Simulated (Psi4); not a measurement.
# Polarizability calculation, with input and output: GaHOF

The run: polarizability calculation of GaHOF, multiplicity 2, SMILES [OH][Ga][F]. Method and program: BP86/aug-pcseg-2, UKS (Psi4 1.11).

The geometry comes from this level: PBE0-D4/def2-TZVP.

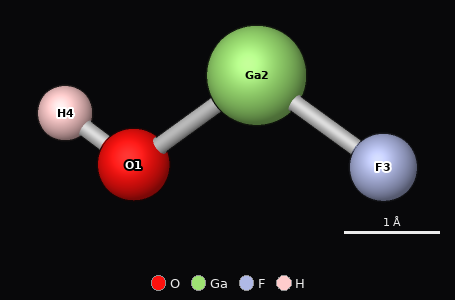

**Figure 1.** The structure (ball-and-stick view, seen at a tilt; atoms are numbered from 1 in the order of the input). Sticks mark near contacts. Bond lengths as drawn: F–Ga 1.76 Å, Ga–O 1.80 Å and H–O 0.96 Å.

## The input (run.py)
```python
import psi4

psi4.set_memory('1600 MB')
psi4.set_num_threads(1)
psi4.set_output_file('psi4.out', False)

m = psi4.geometry("""
0 2
O     -0.928500     0.061200    -0.333300
Ga     0.802400     0.214300     0.117400
F      1.450100    -1.148000     1.023000
H     -1.268400     0.812300    -0.827400
units angstrom
symmetry c1
""")

options = {'basis': 'aug-pcseg-2', 'reference': 'uks', 'puream': True, 'scf_type': 'df', 'dft_radial_points': 99, 'dft_spherical_points': 590, 'maxiter': 150}
psi4.set_options(options)

E, wfn = psi4.properties('BP86', properties=['dipole_polarizabilities'], return_wfn=True)
print('E =', round(E, 9))
for k, v in sorted(psi4.core.scalar_variables().items()):
    print(f'{k:45s} {v:18.10f}')
```

Run as:
```bash
python run.py
```

## Log
```
Psi4 1.11 release

   => Loading Basis Set <=

    Name: AUG-PCSEG-2
    Role: ORBITAL
    Keyword: BASIS

         ---------------------------------------------------------
                                   SCF
                              UKS Reference
                        1 Threads,   1525 MiB Core
         ---------------------------------------------------------

  ==> Geometry <==

    Molecular point group: c1
    Full point group: C1

    Geometry (in Angstrom), charge = 0, multiplicity = 2:

       Center              X                  Y                   Z               Mass
    ------------   -----------------  -----------------  -----------------  -----------------
         O           -1.564428231162     0.111157451881    -0.536892088272    15.994914619570
         GA           0.166471768838     0.264257451881    -0.086192088272    68.925573500000
         F            0.814171768838    -1.098042548119     0.819407911728    18.998403162730
         H           -1.904328231162     0.862257451881    -1.030992088272     1.007825032230

  Running in c1 symmetry.

  Rotational constants: A =      0.79297  B =      0.20150  C =      0.16067 [cm^-1]
  Rotational constants: A =  23772.68561  B =   6040.67142  C =   4816.73307 [MHz]
  Nuclear repulsion =  182.368867515434545

  Charge       = 0
  Multiplicity = 2
  Electrons    = 49
  Nalpha       = 25
  Nbeta        = 24

  ==> Algorithm <==

  SCF Algorithm Type is DF.
  DIIS enabled.
  MOM disabled.
  Fractional occupation disabled.
  Guess Type is SAD.
  Energy threshold   = 1.00e-06
  Density threshold  = 1.00e-06
  Integral threshold = 1.00e-12

  ==> Primary Basis <==

  Basis Set: AUG-PCSEG-2
    Blend: AUG-PCSEG-2
    Number of shells: 56
    Number of basis functions: 174
    Number of Cartesian functions: 204
    Spherical Harmonics?: true
    Max angular momentum: 3

  ==> DFT Potential <==

   => LibXC <=

    Version 7.1.2

   => Composite Functional: BP86 <=

    BP86 GGA Exchange-Correlation Functional

    Deriv               =              1
    GGA                 =           TRUE
    Meta                =          FALSE

    Exchange Hybrid     =          FALSE
    MP2 Hybrid          =          FALSE

   => Exchange Functionals <=

    1.0000     XC_GGA_X_B88

   => Correlation Functionals <=

    1.0000     XC_GGA_C_P86

   => LibXC Density Thresholds  <==

    XC_GGA_C_P86:  1.00E-15
    XC_GGA_X_B88:  1.00E-15

   => Molecular Quadrature <=

    Radial Scheme          =       TREUTLER
    Pruning Scheme         =           NONE
    Nuclear Scheme         =       TREUTLER

    Blocking Scheme        =         OCTREE
    BS radius alpha        =              1
    Pruning alpha          =              1
    Radial Points          =             99
    Spherical Points       =            590
    Total Points           =         228648
    Total Blocks           =           1727
    Max Points             =            256
    Max Functions          =            173
    Weights Tolerance      =       1.00E-15

   => Loading Basis Set <=

    Name: (AUG-PCSEG-2 AUX)
    Role: JKFIT
    Keyword: DF_BASIS_SCF

  ==> Integral Setup <==

  DFHelper Memory: AOs need 0.107 GiB; user supplied 0.163 GiB.
  SCF_SUBTYPE=INCORE selected. In-core MEM_DF algorithm will be used.
  Using in-core AOs.

  ==> MemDFJK: Density-Fitted J/K Matrices <==

    J tasked:                   Yes
    K tasked:                    No
    wK tasked:                   No
    Memory [MiB]:               166
    Algorithm:                 Core
    Schwarz Cutoff:           1E-12
    Mask sparsity (%):       1.1098
    Fitting Condition:        1E-10

   => Auxiliary Basis Set <=

  Basis Set: (AUG-PCSEG-2 AUX)
    Blend: DEF2-UNIVERSAL-JKFIT
    Number of shells: 116
    Number of basis functions: 438
    Number of Cartesian functions: 577
    Spherical Harmonics?: true
    Max angular momentum: 5

  Cached 100.0% of DFT collocation blocks in 0.955 [GiB].

  Minimum eigenvalue in the overlap matrix is 1.2281576859E-04.
  Reciprocal condition number of the overlap matrix is 1.6204685101E-05.
    Using symmetric orthogonalization.

  ==> Pre-Iterations <==

  SCF Guess: Superposition of Atomic Densities via on-the-fly atomic UHF (no occupation information).

   -------------------------
    Irrep   Nso     Nmo
   -------------------------
     A        174     174
   -------------------------
    Total     174     174
   -------------------------

  ==> Iterations <==

                           Total Energy        Delta E     RMS |[F,P]|

   @DF-UKS iter SAD: -2097.52129181686723   -2.09752e+03   0.00000e+00
   @DF-UKS iter   1: -2099.53203523504635   -2.01074e+00   1.30003e-02 DIIS/ADIIS
   @DF-UKS iter   2: -2043.45820384036028    5.60738e+01   5.26084e-02 DIIS/ADIIS
   @DF-UKS iter   3: -2100.33715763112286   -5.68790e+01   6.95604e-03 DIIS/ADIIS
   @DF-UKS iter   4: -2100.23974014438045    9.74175e-02   7.95948e-03 DIIS/ADIIS
   @DF-UKS iter   5: -2100.90797107292428   -6.68231e-01   1.88200e-03 DIIS/ADIIS
   @DF-UKS iter   6: -2100.91410025100004   -6.12918e-03   2.08604e-03 DIIS/ADIIS
   @DF-UKS iter   7: -2100.95649745441415   -4.23972e-02   2.67594e-04 DIIS/ADIIS
   @DF-UKS iter   8: -2100.95769603003828   -1.19858e-03   4.23740e-05 DIIS
   @DF-UKS iter   9: -2100.95771719890308   -2.11689e-05   7.46419e-06 DIIS
   @DF-UKS iter  10: -2100.95771792336654   -7.24463e-07   1.14242e-06 DIIS
   @DF-UKS iter  11: -2100.95771794276789   -1.94013e-08   4.71337e-07 DIIS
  Energy and wave function converged.

  ==> Post-Iterations <==

   Electrons on quadrature grid:
      Nalpha   =   24.9999993014 ; deviation = -6.986e-07
      Nbeta    =   23.9999993860 ; deviation = -6.140e-07
      Ntotal   =   48.9999986874 ; deviation = -1.313e-06

   @Spin Contamination Metric:   1.887247110E-03
   @S^2 Expected:                7.500000000E-01
   @S^2 Observed:                7.518872471E-01
   @S   Expected:                5.000000000E-01
   @S   Observed:                5.000000000E-01

    Orbital Energies [Eh]
    ---------------------

    Alpha Occupied:

       1A   -370.971261     2A    -45.299504     3A    -40.137209
       4A    -40.135077     5A    -40.133423     6A    -24.244308
       7A    -18.794541     8A     -5.287811     9A     -3.619981
      10A     -3.614204    11A     -3.609932    12A     -1.042564
      13A     -0.926021    14A     -0.756592    15A     -0.756434
      16A     -0.753841    17A     -0.748388    18A     -0.747238
      19A     -0.472384    20A     -0.398662    21A     -0.347976
      22A     -0.342092    23A     -0.336459    24A     -0.296776
      25A     -0.220946

    Alpha Virtual:

      26A     -0.080011    27A     -0.030429    28A     -0.014461
      29A      0.001193    30A      0.013842    31A      0.026764
      32A      0.031150    33A      0.040489    34A      0.061843
      35A      0.062064    36A      0.064325    37A      0.068655
      38A      0.073570    39A      0.097288    40A      0.097639
      41A      0.116205    42A      0.128561    43A      0.139578
      44A      0.149621    45A      0.152584    46A      0.153045
      47A      0.164345    48A      0.164348    49A      0.173201
      50A      0.188124    51A      0.190193    52A      0.204486
      53A      0.213068    54A      0.213765    55A      0.219598
      56A      0.230905    57A      0.234337    58A      0.235576
      59A      0.249553    60A      0.261855    61A      0.267051
      62A      0.268430    63A      0.312716    64A      0.324463
      65A      0.330301    66A      0.343208    67A      0.375389
      68A      0.405708    69A      0.411707    70A      0.416059
      71A      0.431757    72A      0.456120    73A      0.478625
      74A      0.490258    75A      0.499000    76A      0.513676
      77A      0.515604    78A      0.531244    79A      0.563269
      80A      0.566394    81A      0.601398    82A      0.627423
      83A      0.648550    84A      0.672030    85A      0.675864
      86A      0.687546    87A      0.704181    88A      0.728718
      89A      0.742402    90A      0.764347    91A      0.784517
      92A      0.792556    93A      0.822646    94A      0.831353
      95A      0.859233    96A      0.868741    97A      0.880556
      98A      0.908438    99A      0.932104   100A      0.951684
     101A      0.971990   102A      0.989423   103A      1.007560
     104A      1.035426   105A      1.049259   106A      1.088212
     107A      1.167520   108A      1.184523   109A      1.187658
     110A      1.223993   111A      1.228584   112A      1.288722
     113A      1.304060   114A      1.336266   115A      1.346795
     116A      1.348751   117A      1.398773   118A      1.433883
     119A      1.520796   120A      1.580491   121A      1.643097
     122A      1.724389   123A      1.764477   124A      1.904516
     125A      1.968807   126A      2.003147   127A      2.082709
     128A      2.105644   129A      2.164631   130A      2.276366
     131A      2.291139   132A      2.416544   133A      2.494703
     134A      2.595288   135A      2.844715   136A      3.062044
     137A      3.219765   138A      3.347514   139A      3.548531
     140A      3.630811   141A      3.668750   142A      3.812760
     143A      3.966360   144A      4.040933   145A      4.065535
     146A      4.220573   147A      4.399772   148A      4.464328
     149A      4.468709   150A      4.479834   151A      4.491292
     152A      4.521650   153A      4.550520   154A      4.573209
     155A      4.601859   156A      4.673229   157A      4.687297
     158A      4.750091   159A      5.229097   160A      5.313185
     161A      5.411128   162A      5.992055   163A      6.020375
     164A      6.136618   165A      6.227186   166A      6.251525
     167A      6.597077   168A      6.937460   169A      7.183065
     170A      7.574709   171A      7.588896   172A      7.682252
     173A      7.742780   174A      8.045708

    Beta Occupied:

       1A   -370.970350     2A    -45.299027     3A    -40.136903
       4A    -40.134369     5A    -40.132486     6A    -24.241007
       7A    -18.789506     8A     -5.286489     9A     -3.618102
      10A     -3.612115    11A     -3.609192    12A     -1.036044
      13A     -0.916189    14A     -0.752229    15A     -0.752127
      16A     -0.751410    17A     -0.745210    18A     -0.743438
      19A     -0.465773    20A     -0.386629    21A     -0.339110
      22A     -0.333565    23A     -0.329113    24A     -0.292850

    Beta Virtual:

      25A     -0.179090    26A     -0.055734    27A     -0.024647
      28A     -0.004586    29A      0.006305    30A      0.016790
      31A      0.032625    32A      0.038420    33A      0.045499
      34A      0.063374    35A      0.065890    36A      0.067090
      37A      0.073270    38A      0.077163    39A      0.099591
      40A      0.100669    41A      0.119205    42A      0.133834
      43A      0.144496    44A      0.150919    45A      0.158569
      46A      0.161323    47A      0.170229    48A      0.171366
      49A      0.181392    50A      0.191199    51A      0.193841
      52A      0.207219    53A      0.217233    54A      0.218182
      55A      0.224089    56A      0.235317    57A      0.238364
      58A      0.238975    59A      0.262934    60A      0.268071
      61A      0.276276    62A      0.277285    63A      0.314862
      64A      0.326079    65A      0.334724    66A      0.350312
      67A      0.383765    68A      0.414037    69A      0.416897
      70A      0.424799    71A      0.436723    72A      0.465614
      73A      0.485348    74A      0.496619    75A      0.504292
      76A      0.515726    77A      0.519219    78A      0.543922
      79A      0.565898    80A      0.570576    81A      0.609462
      82A      0.631143    83A      0.656193    84A      0.675298
      85A      0.681261    86A      0.694378    87A      0.708836
      88A      0.732835    89A      0.750609    90A      0.777541
      91A      0.792879    92A      0.803165    93A      0.828043
      94A      0.835073    95A      0.876245    96A      0.876547
      97A      0.891261    98A      0.918097    99A      0.942914
     100A      0.976065   101A      0.979094   102A      0.999697
     103A      1.008910   104A      1.049591   105A      1.061817
     106A      1.091370   107A      1.182381   108A      1.203293
     109A      1.207968   110A      1.233230   111A      1.237929
     112A      1.303768   113A      1.318463   114A      1.348241
     115A      1.358039   116A      1.364709   117A      1.411303
     118A      1.443980   119A      1.530216   120A      1.597480
     121A      1.645721   122A      1.738026   123A      1.769877
     124A      1.912214   125A      1.978056   126A      2.008013
     127A      2.085352   128A      2.108607   129A      2.174755
     130A      2.281252   131A      2.298360   132A      2.426984
     133A      2.498574   134A      2.602486   135A      2.859453
     136A      3.064763   137A      3.225141   138A      3.353875
     139A      3.557392   140A      3.634376   141A      3.673400
     142A      3.813345   143A      3.972466   144A      4.052804
     145A      4.076485   146A      4.225900   147A      4.406224
     148A      4.468126   149A      4.471813   150A      4.481209
     151A      4.493766   152A      4.525592   153A      4.555697
     154A      4.578402   155A      4.607643   156A      4.679651
     157A      4.686204   158A      4.750910   159A      5.230359
     160A      5.319442   161A      5.422010   162A      5.992218
     163A      6.026200   164A      6.149141   165A      6.235939
     166A      6.270294   167A      6.615543   168A      6.943584
     169A      7.187129   170A      7.578095   171A      7.592769
     172A      7.692050   173A      7.754085   174A      8.058441

    Final Occupation by Irrep:
              A
    DOCC [    24 ]
    SOCC [     1 ]
    NA   [    25 ]
    NB   [    24 ]

  @DF-UKS Final Energy: -2100.95771794276789

   => Energetics <=

    Nuclear Repulsion Energy =            182.3688675154345447
    One-Electron Energy =               -3292.2299072896225880
    Two-Electron Energy =                1103.7056879893682435
    DFT Exchange-Correlation Energy =     -94.8023661579479580
    Empirical Dispersion Energy =           0.0000000000000000
    VV10 Nonlocal Energy =                  0.0000000000000000
    Total Energy =                      -2100.9577179427678857

  UHF NO Occupations:
  HONO-2 :   23  A 1.9997810
  HONO-1 :   24  A 1.9994831
  HONO-0 :   25  A 1.0000000
  LUNO+0 :   26  A 0.0005169
  LUNO+1 :   27  A 0.0002190
  LUNO+2 :   28  A 0.0000741
  LUNO+3 :   29  A 0.0000442

Computation Completed

Properties will be evaluated at   0.000000,   0.000000,   0.000000 [a0]

Properties computed using the BP86 density matrix

 Multipole Moments:

 ------------------------------------------------------------------------------------
     Multipole            Electronic (a.u.)      Nuclear  (a.u.)        Total (a.u.)
 ------------------------------------------------------------------------------------

 L = 1.  Multiply by 2.5417464519 to convert [e a0] to [Debye]
 Dipole X            :          3.5686618           -3.6501635           -0.0815017
 Dipole Y            :          0.9733868            0.1154909            1.0888777
 Dipole Z            :          0.5878121           -1.1780786           -0.5902665
 Magnitude           :                                                    1.2412541

 ------------------------------------------------------------------------------------

         ---------------------------------------------------------
                       CPSCF Linear Response Solver
         ---------------------------------------------------------

   ==> Requested Responses <==

    Dipole polarizabilities

   ==> Coupled-Perturbed UKS Solver <==

    Maxiter             =         100
    Convergence         =   1.000E-06
    Number of equations =           6
   -----------------------------------------------------
     Iter   Residual RMS      Max RMS  Remain  Time [s]
   -----------------------------------------------------
    Guess      3.219e+00    3.475e+00       3         5
        1      1.839e+00    2.046e+00       3        10
        2      5.339e-01    5.670e-01       3        15
        3      2.290e-01    2.674e-01       3        19
        4      8.433e-02    8.669e-02       3        24
        5      2.645e-02    2.949e-02       3        29
        6      8.904e-03    1.022e-02       3        33
        7      2.403e-03    2.934e-03       3        38
        8      6.654e-04    8.457e-04       3        43
        9      1.657e-04    2.263e-04       3        48
       10      4.348e-05    6.160e-05       3        52
       11      9.933e-06    1.305e-05       3        57
       12      2.326e-06    2.939e-06       3        62
       13      4.772e-07    6.121e-07       0        66
   -----------------------------------------------------

    Solver has converged.

   ==> Response Properties <==

    => Dipole polarizabilities <=

              X          Y          Z
    ----- ---------- ---------- ----------
      X     45.44866   -1.33931    3.84017
      Y     -1.33931   37.38163   -1.55227
      Z      3.84017   -1.55227   37.16391

	total time  =         82 seconds =       1.37 minutes
```

## Standard output
```
E = -2100.957717943
CURRENT ENERGY                                  -2100.9577179428
CURRENT REFERENCE ENERGY                        -2100.9577179428
DD SOLVATION ENERGY                                 0.0000000000
DFT FUNCTIONAL TOTAL ENERGY                     -2100.9577179428
DFT TOTAL ENERGY                                -2100.9577179428
DFT VV10 ENERGY                                     0.0000000000
DFT XC ENERGY                                     -94.8023661579
DIPOLE POLARIZABILITY XX                           45.4486620316
DIPOLE POLARIZABILITY XY                           -1.3393089544
DIPOLE POLARIZABILITY XZ                            3.8401729455
DIPOLE POLARIZABILITY YX                           -1.3393111251
DIPOLE POLARIZABILITY YY                           37.3816335268
DIPOLE POLARIZABILITY YZ                           -1.5522748189
DIPOLE POLARIZABILITY ZX                            3.8401734320
DIPOLE POLARIZABILITY ZY                           -1.5522749674
DIPOLE POLARIZABILITY ZZ                           37.1639102804
GRID ELECTRONS ALPHA                               24.9999993014
GRID ELECTRONS BETA                                23.9999993860
GRID ELECTRONS TOTAL                               48.9999986874
NUCLEAR REPULSION ENERGY                          182.3688675154
ONE-ELECTRON ENERGY                             -3292.2299072896
PCM POLARIZATION ENERGY                             0.0000000000
PE ENERGY                                           0.0000000000
SCF ITERATION ENERGY                            -2100.9577179428
SCF ITERATIONS                                     11.0000000000
SCF TOTAL ENERGY                                -2100.9577179428
TWO-ELECTRON ENERGY                              1103.7056879894
XC GRID RADIAL POINTS                              99.0000000000
XC GRID SPHERICAL POINTS                          590.0000000000
XC GRID TOTAL POINTS                           228648.0000000000
```

## Key numbers

| quantity | value |
| --- | --- |
| outcome | converged |
| total energy | −2100.957718 hartree |
| basis functions | 174 |
| ⟨S²⟩ | 0.752 |
| dipole moment | 3.15 D |
| hardware | 1 thread of Intel Xeon (Granite Rapids), 16 GiB of memory available, shared host |
| wall time | 83 s |
| peak memory | 1.3 GiB |
